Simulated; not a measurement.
System: BaMgF₄, space group R-3m (No. 166) (cell built by us, not taken from a database).

The given structure:
```xyz
6
Lattice="2.0445 1.1804 6.1278 -2.0445 1.1804 6.1278 0.0000 -2.3608 6.1278" Properties=species:S:1:pos:R:3 pbc="T T T"
Ba    0.0000    0.0000    0.0000
F     0.0000    0.0000    2.5964
F     0.0000    0.0000    7.2281
Mg    0.0000    0.0000    9.1917
F     0.0000    0.0000   11.1553
F     0.0000    0.0000   15.7870
```

Calculation: Born effective charges by linear response at the zone centre, in units of the proton charge, Cartesian axes of the given cell; DFT, r2SCAN, plane waves, PAW. Level: r2SCAN, no spin polarisation.

```json
{"setting": "periodic directions", "value": "3"}
{"setting": "potentials", "value": "PAW"}
{"setting": "wave cutoff", "value": "500 eV"}
{"setting": "k mesh", "value": "6×6×6"}
```

Predict the mean Born effective charge of each atom. The cases: Ba; F 1; F 2; Mg; F 3; F 4.

The largest in size is that of Ba, 2.62 e, and the charges add up to 0.00 e. Ba is the most anisotropic: its diagonal components run from 2.50 to 2.85 e.

```tsv
atom	mean Born effective charge (e)	Born charge xx (e)	Born charge zz (e)
Ba	2.62	2.505	2.847
F 1	-1.18	-1.088	-1.372
F 2	-1.22	-1.261	-1.151
Mg	2.19	2.192	2.200
F 3	-1.22	-1.261	-1.151
F 4	-1.18	-1.088	-1.372
```

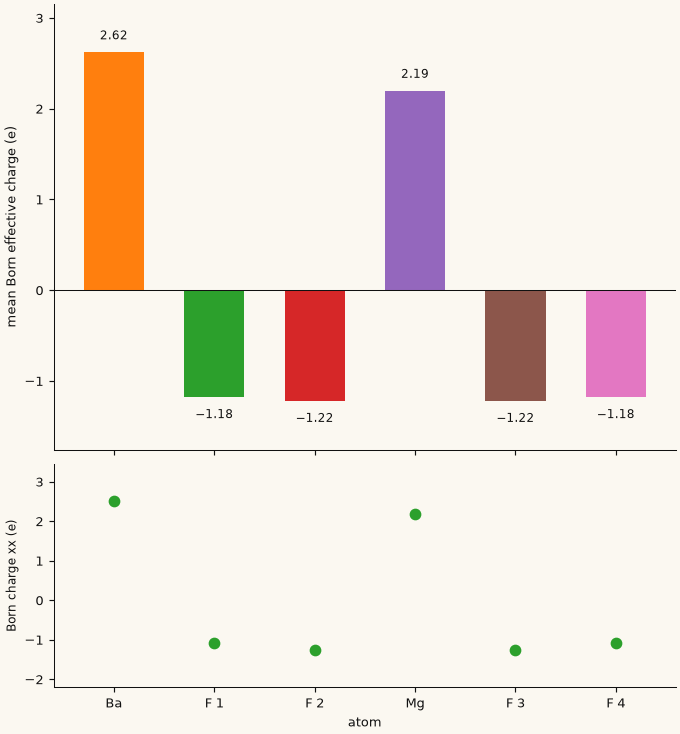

Cost: the run behind this (6 atoms in its input) took 1.7 min (wall time) on 4 threads of Arm Neoverse V2, with a peak memory of 2.3 GiB. Command: `dft run input.yaml --threads 4 --pin off --max-ram 6451MiB --backend cpu --events-out ev --progress --plain --runs-dir out`. The host was shared, and the program was a development build.
